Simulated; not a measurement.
# Geometry relaxation, with input and output: ZnH3ClO

The run: geometry relaxation of ZnH3ClO. Method and program: RKS PBE-D4/def2-SVP.

The input holds or restrains some coordinates. It belongs to a series of runs on one base structure; here: pulled along the bonds that form and break, towards end A. Figures and captions count atoms from 1; the log counts them from 0 in places.

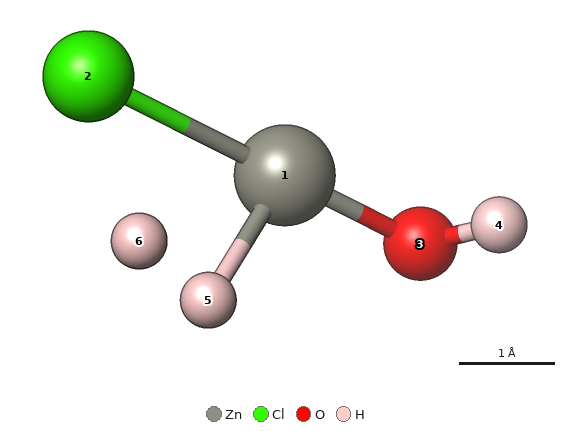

The input geometry (ball-and-stick view, seen at a tilt; atoms are numbered from 1 in the order of the input). Sticks mark near contacts.

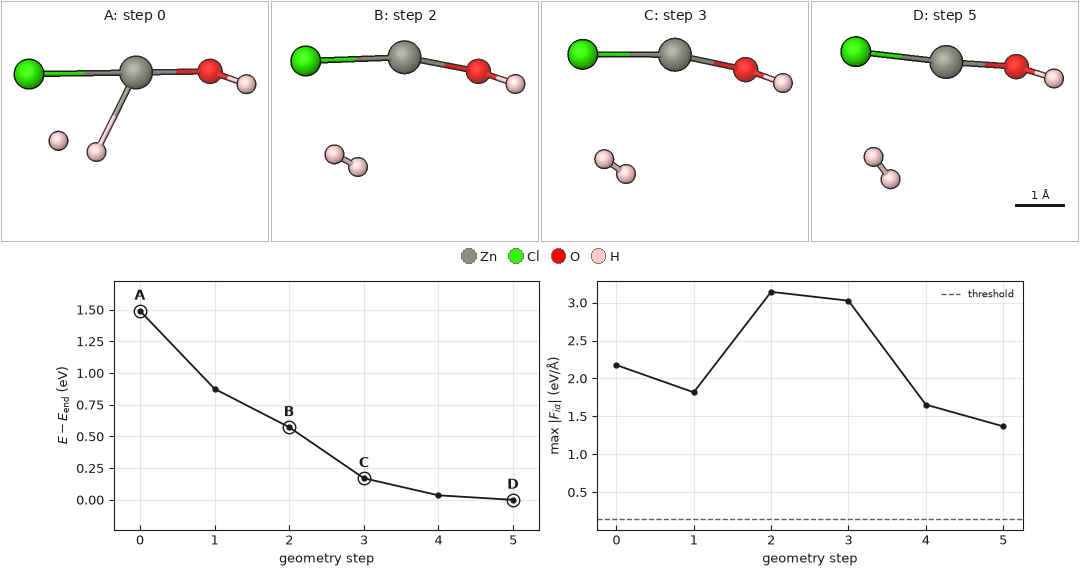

Frames of the restrained relaxation (ball-and-stick view, seen at a tilt) above the curves, on which the letters mark them (the first geometry is step 0 here and step 1 in the log).

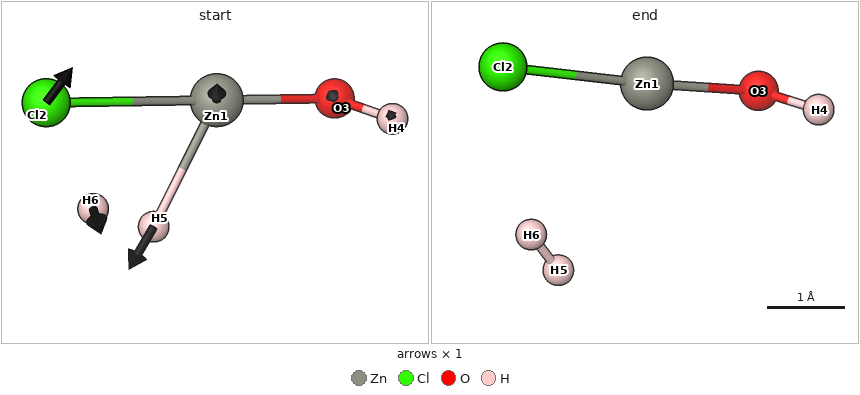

Before (left) and after (right) the restrained relaxation, at one scale (ball-and-stick view, seen at a tilt). The black arrows give the displacements, at true length. The energy falls by 1.492 eV in 5 geometry steps. The largest force component goes from 2.2 to 1.4 eV/Å. H5 moves most after the best rigid fit: 0.67 Å. By element the largest moves are H 0.67 Å, Cl 0.58 Å, Zn 0.31 Å, O 0.17 Å. Distances before and after: Zn1–H5 1.870 → 2.769 Å, Zn1–Cl2 2.590 → 2.206 Å, H5–H6 1.009 → 0.724 Å, O3–H4 1.010 → 0.976 Å. New bonds form: H5–H6 (1.01 → 0.72 Å). Among the angles that change: Cl2–Zn1–O3 180.0° → 175.3°, Zn1–O3–H4 109.5° → 111.5°. (Atoms are counted from 1 in the order of the input.)

These pictures come from the run below.

### The input
```yaml
crystal:
  periodic: [false, false, false]
  atoms:
    - { symbol: Zn, position_ang: [0.0, 0.0, 0.0] }
    - { symbol: Cl, position_ang: [0.0, 0.0, 2.59] }
    - { symbol: O, position_ang: [0.0, 0.0, -1.79] }
    - { symbol: H, position_ang: [0.2547, -0.9174, -2.1271] }
    - { symbol: H, position_ang: [-1.7461, -0.3167, 0.5897] }
    - { symbol: H, position_ang: [-1.486, -0.2695, 1.5637] }
basis:
  gaussian: { orbitals: def2-SVP }
hamiltonian:
  xc: pbe
  dispersion: d4
relax:
  f_tol: 0.15
  max_steps: 25
  restrain:
    - { distance: [0, 4], at: 2.77, k: 30.0 }
    - { distance: [5, 1], at: 2.57, k: 30.0 }
    - { distance: [0, 1], at: 2.24, k: 30.0 }
    - { distance: [5, 4], at: 0.66, k: 30.0 }
```

Run as:
```bash
dft run input.yaml --threads 2 --pin off --max-ram 3072MiB --backend cpu --events-out ev --progress --plain --runs-dir out
```

### Output
```
The last accepted step is kept in [file] (removed where the run ends without a failure and the disk answers)
Engine: dft, x86_64-unknown-linux-gnu
Functional definition: PBE
  parameter kappa = 0.804
  parameter beta = 0.06672455060314922
  exchange = pbe_x(kappa = kappa, mu = beta*pi^2/3)
  correlation = pbe_c(beta = beta)
870 factors; their error is unknown
mean field evaluation 1: about -63000.6375 eV, gradient 7.4e1 eV
mean field evaluation 2: about -62874.8262 eV, gradient 2.0e2 eV
mean field evaluation 4: about -63008.7438 eV, gradient 2.4e1 eV
mean field evaluation 8: about -63010.1819 eV, gradient 1.6e-1 eV
mean field evaluation 16: about -63010.1421 eV, gradient 3.8e-4 eV
mean field -63010.14212062 eV, -2315.5800131245 hartree, gradient 1.9e-5 eV, S^2 0.000000; 0 other end points of the search recorded, 0 dependent functions left out
the calculation of the forces begins
reference -63010.14216369 eV, -2315.5800147071 hartree; 29, 29 occupied and 49, 49 virtual orbitals, 870 factors
relax step   1: F+E_penalty+E_count = -63010.24492965 eV  Δ(F+E_penalty+E_count) = +0.000e0 eV  max|allowed force component| = 2.176e0 eV/Å  E_restraint = 24.12091170 eV  max|allowed force component, restraints' pulls added| = 2.486e1 eV/Å  Δτ_max = 0.0000 Å  (27 SCF iters, accepted)
  distance Zn 0 - H 4 = 1.8700 Å
  distance H 5 - Cl 1 = 1.8260 Å
  distance Zn 0 - Cl 1 = 2.5900 Å
  distance H 5 - H 4 = 1.0092 Å
these checks for a lower state are left out or cut short: starts, cluster_reference, orbital_swaps, neighbouring_geometries, increment
870 factors; their error is unknown
mean field -63010.77361974 eV, -2315.6032202891 hartree, gradient 1.0e-5 eV, S^2 0.000000; 0 other end points of the search recorded, 0 dependent functions left out
the calculation of the forces begins
reference -63010.77366259 eV, -2315.6032218636 hartree; 29, 29 occupied and 49, 49 virtual orbitals, 870 factors
relax step   2: F+E_penalty+E_count = -63010.86095676 eV  Δ(F+E_penalty+E_count) = -6.160e-1 eV  max|allowed force component| = 1.817e0 eV/Å  E_restraint = 9.61383138 eV  max|allowed force component, restraints' pulls added| = 1.565e1 eV/Å  Δτ_max = 0.1949 Å  (34 SCF iters, accepted)
  distance Zn 0 - H 4 = 2.2032 Å
  distance H 5 - Cl 1 = 2.1003 Å
  distance Zn 0 - Cl 1 = 2.5230 Å
  distance H 5 - H 4 = 0.7978 Å
these checks for a lower state are left out or cut short: starts, cluster_reference, orbital_swaps, neighbouring_geometries, increment
870 factors; their error is unknown
mean field evaluation 32: about -63011.0781 eV, gradient 8.6e-6 eV
mean field -63011.07807856 eV, -2315.6144089443 hartree, gradient 2.0e-5 eV, S^2 0.000000; 0 other end points of the search recorded, 0 dependent functions left out
the calculation of the forces begins
reference -63011.07812107 eV, -2315.6144105067 hartree; 29, 29 occupied and 49, 49 virtual orbitals, 870 factors
relax step   3: F+E_penalty+E_count = -63011.16379787 eV  Δ(F+E_penalty+E_count) = -3.028e-1 eV  max|allowed force component| = 3.142e0 eV/Å  E_restraint = 1.60999739 eV  max|allowed force component, restraints' pulls added| = 8.065e0 eV/Å  Δτ_max = 0.1943 Å  (32 SCF iters, accepted)
  distance Zn 0 - H 4 = 2.5312 Å
  distance H 5 - Cl 1 = 2.3943 Å
  distance Zn 0 - Cl 1 = 2.3750 Å
  distance H 5 - H 4 = 0.6947 Å
these checks for a lower state are left out or cut short: starts, cluster_reference, orbital_swaps, neighbouring_geometries, increment
870 factors; their error is unknown
mean field -63011.48062257 eV, -2315.6292021638 hartree, gradient 1.4e-5 eV, S^2 0.000000; 0 other end points of the search recorded, 0 dependent functions left out
the calculation of the forces begins
reference -63011.48066570 eV, -2315.6292037488 hartree; 29, 29 occupied and 49, 49 virtual orbitals, 870 factors
relax step   4: F+E_penalty+E_count = -63011.56655134 eV  Δ(F+E_penalty+E_count) = -4.028e-1 eV  max|allowed force component| = 3.025e0 eV/Å  E_restraint = 0.02942326 eV  max|allowed force component, restraints' pulls added| = 2.121e0 eV/Å  Δτ_max = 0.1995 Å  (27 SCF iters, accepted)
  distance Zn 0 - H 4 = 2.7528 Å
  distance H 5 - Cl 1 = 2.5755 Å
  distance Zn 0 - Cl 1 = 2.2147 Å
  distance H 5 - H 4 = 0.6916 Å
these checks for a lower state are left out or cut short: starts, cluster_reference, orbital_swaps, neighbouring_geometries, increment
870 factors; their error is unknown
mean field -63011.61487666 eV, -2315.6341359106 hartree, gradient 1.0e-5 eV, S^2 0.000000; 0 other end points of the search recorded, 0 dependent functions left out
the calculation of the forces begins
reference -63011.61492014 eV, -2315.6341375085 hartree; 29, 29 occupied and 49, 49 virtual orbitals, 870 factors
relax step   5: F+E_penalty+E_count = -63011.70153148 eV  Δ(F+E_penalty+E_count) = -1.350e-1 eV  max|allowed force component| = 1.654e0 eV/Å  E_restraint = 0.06084817 eV  max|allowed force component, restraints' pulls added| = 6.433e-1 eV/Å  Δτ_max = 0.1385 Å  (28 SCF iters, accepted)
  distance Zn 0 - H 4 = 2.7640 Å
  distance H 5 - Cl 1 = 2.5785 Å
  distance Zn 0 - Cl 1 = 2.2103 Å
  distance H 5 - H 4 = 0.7154 Å
these checks for a lower state are left out or cut short: starts, cluster_reference, orbital_swaps, neighbouring_geometries, increment
870 factors; their error is unknown
mean field -63011.65103325 eV, -2315.6354646410 hartree, gradient 9.5e-6 eV, S^2 0.000000; 0 other end points of the search recorded, 0 dependent functions left out
the calculation of the forces begins
reference -63011.65107680 eV, -2315.6354662412 hartree; 29, 29 occupied and 49, 49 virtual orbitals, 870 factors
relax step   6: F+E_penalty+E_count = -63011.73707992 eV  Δ(F+E_penalty+E_count) = -3.555e-2 eV  max|allowed force component| = 1.369e0 eV/Å  E_restraint = 0.08045345 eV  max|allowed force component, restraints' pulls added| = 5.867e-2 eV/Å  Δτ_max = 0.1639 Å  (28 SCF iters, accepted)
  distance Zn 0 - H 4 = 2.7688 Å
  distance H 5 - Cl 1 = 2.5756 Å
  distance Zn 0 - Cl 1 = 2.2057 Å
  distance H 5 - H 4 = 0.7245 Å
870 factors; their error is unknown
mean field evaluation 64: about -63011.6794 eV, gradient 2.0e0 eV
mean field -63011.65103325 eV, -2315.6354646410 hartree, gradient 9.9e-6 eV, S^2 0.000000; 1 other end points of the search recorded, 0 dependent functions left out
the calculation of the forces begins
reference -63011.65107680 eV, -2315.6354662412 hartree; 29, 29 occupied and 49, 49 virtual orbitals, 870 factors
Total energy: -63011.73712346 eV, -2315.6386283977 hartree
Atom 0 at     0.282920    -0.033856     0.105392 Å, force     0.119696     0.055976     1.074756 eV/Å
Atom 1 at     0.487818     0.093608     2.297867 Å, force     0.072721    -0.030261    -0.989966 eV/Å
Atom 2 at     0.117123     0.010133    -1.667170 Å, force    -0.019413     0.012467    -0.006897 eV/Å
Atom 3 at     0.366531    -0.841981    -2.071284 Å, force     0.009664    -0.008754    -0.000301 eV/Å
Atom 4 at    -2.364323    -0.414874     0.821745 Å, force    -1.346986    -0.262269    -1.368522 eV/Å
Atom 5 at    -1.867468    -0.316631     1.339750 Å, force     1.164318     0.232841     1.290930 eV/Å
Dipole moment:     0.053134    -0.301504    -0.289053 e Å
```

### Trajectory as extended XYZ (Å, eV, eV/Å), 6 frames, from step=1 to step=6
```
6
Properties=species:S:1:pos:R:3:forces:R:3 step=1 energy=-63010.24493
Zn    0.0000    0.0000    0.0000   -0.3531  -0.1456   1.9242
Cl    0.0000    0.0000    2.5900    0.5597   0.1171  -1.1154
O     0.0000    0.0000   -1.7900    0.5992  -1.1982  -0.6757
H     0.2547   -0.9174   -2.1271   -0.3086   1.2887   0.4656
H    -1.7461   -0.3167    0.5897   -0.3509  -0.0513   1.5778
H    -1.4860   -0.2695    1.5637   -0.1463  -0.0107  -2.1765
6
Properties=species:S:1:pos:R:3:forces:R:3 step=2 energy=-63010.86096
Zn    0.1622    0.0282    0.0426   -0.2179  -0.1628   1.6617
Cl    0.1252    0.0229    2.5654    0.7863   0.1705  -1.8169
O     0.0052   -0.0061   -1.7791    0.3402  -0.7251   0.3756
H     0.2532   -0.9099   -2.1239   -0.1959   0.8374   0.3876
H    -1.9098   -0.3462    0.6913   -0.4687  -0.0838  -0.0762
H    -1.6135   -0.2924    1.4300   -0.2440  -0.0363  -0.5317
6
Properties=species:S:1:pos:R:3:forces:R:3 step=3 energy=-63011.16380
Zn    0.3413    0.0554    0.1130   -0.4853  -0.2746   0.5270
Cl    0.2869    0.0532    2.4874    0.5276   0.1282  -1.8982
O     0.0096   -0.0131   -1.7409    0.4170  -0.2616   1.2934
H     0.2501   -0.8982   -2.1136   -0.0678   0.4769   0.3791
H    -2.0765   -0.3765    0.7251   -1.6528  -0.3016  -3.1416
H    -1.7888   -0.3244    1.3553    1.2612   0.2327   2.8403
6
Properties=species:S:1:pos:R:3:forces:R:3 step=4 energy=-63011.56655
Zn    0.4153    0.0380    0.1363   -0.4010  -0.1583   0.0761
Cl    0.4298    0.0794    2.3506    0.3091   0.0647  -1.0500
O     0.0476   -0.0001   -1.6689    0.3128  -0.1073   0.9072
H     0.2641   -0.8755   -2.0595   -0.0109   0.2378   0.2121
H    -2.2358   -0.4014    0.7334   -1.8034  -0.3112  -3.0251
H    -1.8984   -0.3439    1.3343    1.5934   0.2743   2.8797
6
Properties=species:S:1:pos:R:3:forces:R:3 step=5 energy=-63011.70153
Zn    0.3475   -0.0318    0.1384   -0.0465   0.1835   0.9452
Cl    0.4806    0.1121    2.3400    0.1428  -0.0575  -1.0363
O     0.0964    0.0392   -1.6365    0.0993  -0.0711   0.2741
H     0.2230   -0.8599   -1.9942   -0.0014  -0.0194  -0.1338
H    -2.3174   -0.4425    0.7459   -1.6544  -0.3874  -1.6040
H    -1.8074   -0.3207    1.2326    1.4603   0.3520   1.5548
6
Properties=species:S:1:pos:R:3:forces:R:3 step=6 energy=-63011.73708
Zn    0.2829   -0.0339    0.1054    0.1197   0.0560   1.0748
Cl    0.4878    0.0936    2.2979    0.0727  -0.0303  -0.9900
O     0.1171    0.0101   -1.6672   -0.0194   0.0125  -0.0069
H     0.3665   -0.8420   -2.0713    0.0097  -0.0088  -0.0003
H    -2.3643   -0.4149    0.8217   -1.3470  -0.2623  -1.3685
H    -1.8675   -0.3166    1.3397    1.1643   0.2328   1.2909
```

### Summary

- outcome: converged under the restraints of the input
- total energy: −63011.7371 eV
- mean-field energy: −63011.6511 eV
- largest force (length of the vector) at the end, held atoms and coordinates included: 1.938 eV/Å
- hardware: 2 threads of Intel Xeon @ 2.60GHz (Ice Lake), 24 GiB of memory available, shared host
- wall time: 8.1 s (CPU time 14 s)
- peak memory: 0.16 GiB
